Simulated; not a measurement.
# C2H7InO2 (SMILES C[O][In]([CH3])[OH]): what the fields show

Input file:

```
crystal:
  periodic: [false, false, false]
  atoms:
    - {symbol: C, position_ang: [-1.461231, -0.151167, 1.582487]}
    - {symbol: O, position_ang: [-0.431305, 0.741032, 1.268323]}
    - {symbol: In, position_ang: [0.744388, 0.577434, -0.329329]}
    - {symbol: C, position_ang: [0.687260, -0.995687, -1.758081]}
    - {symbol: O, position_ang: [1.955877, 2.140968, -0.290820]}
    - {symbol: H, position_ang: [-1.410739, -0.422969, 2.644621]}
    - {symbol: H, position_ang: [-2.445077, 0.304796, 1.405924]}
    - {symbol: H, position_ang: [-1.431183, -1.090365, 1.008119]}
    - {symbol: H, position_ang: [-0.301162, -1.035363, -2.215313]}
    - {symbol: H, position_ang: [1.439485, -0.821154, -2.525425]}
    - {symbol: H, position_ang: [0.885242, -1.944906, -1.260483]}
    - {symbol: H, position_ang: [1.768444, 2.697373, 0.469967]}
basis:
  gaussian: {orbitals: def2-TZVPP}
hamiltonian: {xc: pbe0, dispersion: d4}
output: {orbitals: {seedname: orbitals}}
```

Command:

```sh
dft run in.yaml --threads 4 --pin off --events-out ev --progress --plain --max-ram 10444MiB
```

Geometry: PBE0-D4/def2-TZVP; core potentials replace the inner electrons of In.

Level of theory: RKS PBE0-D4/def2-TZVPP.

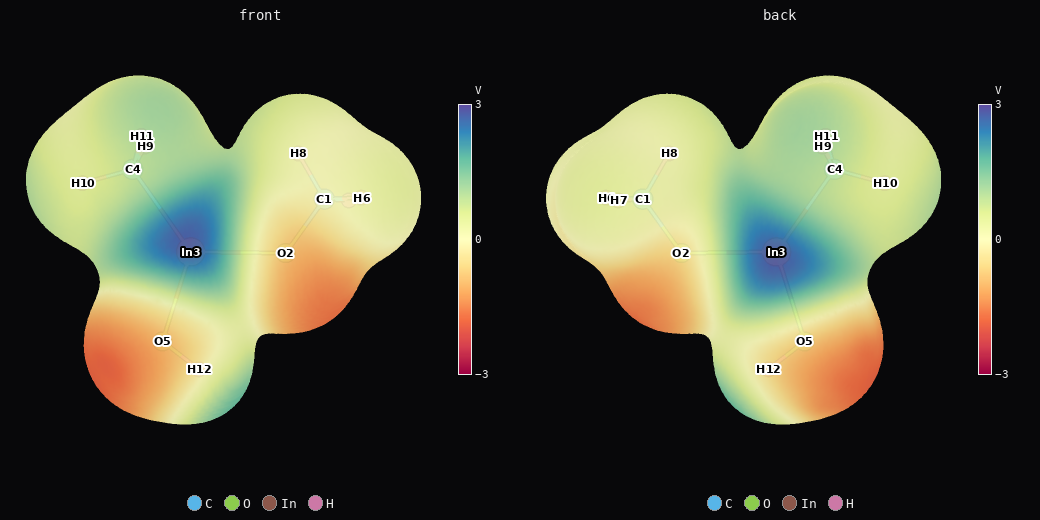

Figure 1. The molecular electrostatic potential painted on the density surface at 0.002 e/bohr³, seen from the front and from behind; the colour scale runs from red (negative) to blue (positive).

Q: Describe the electrostatic potential map.

A: The most negative region (about −1.9 V) lies over O5, the most positive (about +2.7 V) over In3. O5 is a likely acceptor of a hydrogen bond.

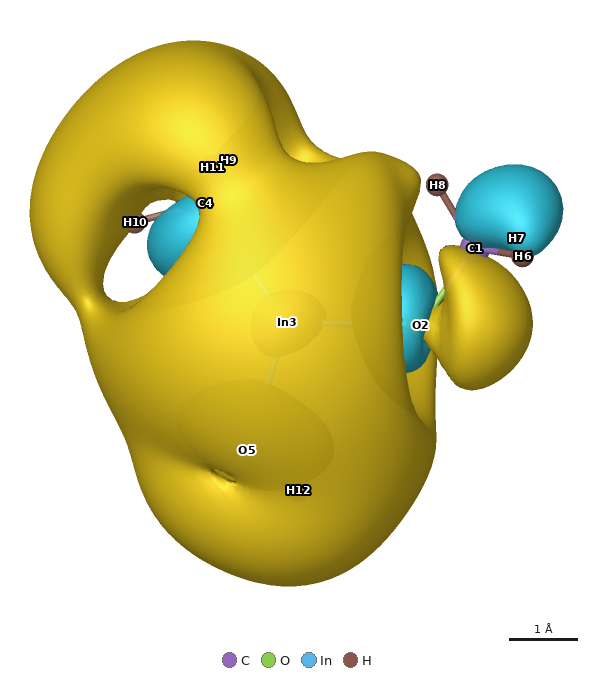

Figure 2. One frontier orbital at ±0.04 Å⁻³ᐟ² (yellow and cyan are the two phases), seen across its widest extent.

Q: Which orbital is it: HOMO or LUMO?

A: The LUMO, at −0.94 eV. It lies mainly on In3 (about 50 %), C4 (about 15 %), O5 (about 10 %) and O2 (about 5 %).

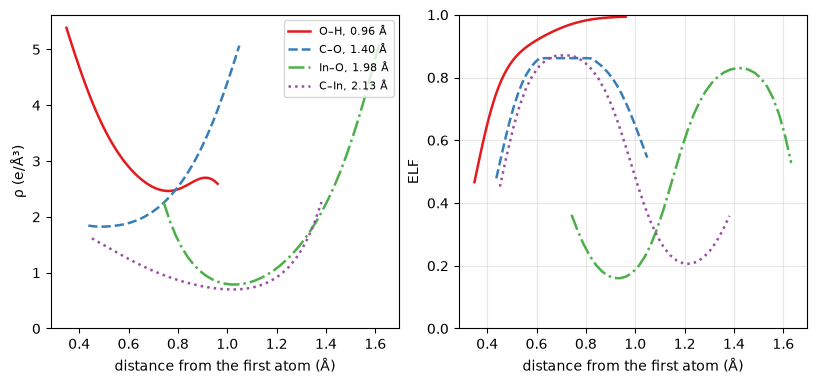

Figure 3. Electron density and ELF along straight lines between neighbouring atoms. The curves leave out the atomic cores.

Q: What can be read from the curves?

A: O–H (0.96 Å): ρ is about 3.8 e/Å³ halfway; the ELF climbs to about 1 towards the hydrogen, as it does in any bond to H; an ordinary covalent bond to hydrogen.
C–O (1.40 Å): ρ at the midpoint is about 2.1 e/Å³, with its minimum of 1.8 e/Å³ about 0.5 Å from C; the ELF peaks at about 0.85 between the atoms (a shared but strongly polarised pair).
In–O (1.98 Å): the density is about 0.8 e/Å³ at the midpoint; the ELF peaks at about 0.85 in the valence shell of O, 0.5 Å from its nucleus, and drops to about 0.15 between the two atoms.
C–In (2.13 Å): ρ at the midpoint is about 0.71 e/Å³; the ELF peaks at about 0.85 in the valence shell of C, 0.7 Å from its nucleus, and drops to about 0.20 between the two atoms.

Cost: the PBE0-D4/def2-TZVPP single point behind this (12 atoms in its input) took 5.5 s of wall time on 4 threads of Intel Xeon Platinum 8259CL. The host was shared, so the time is rough. The program was a development build.
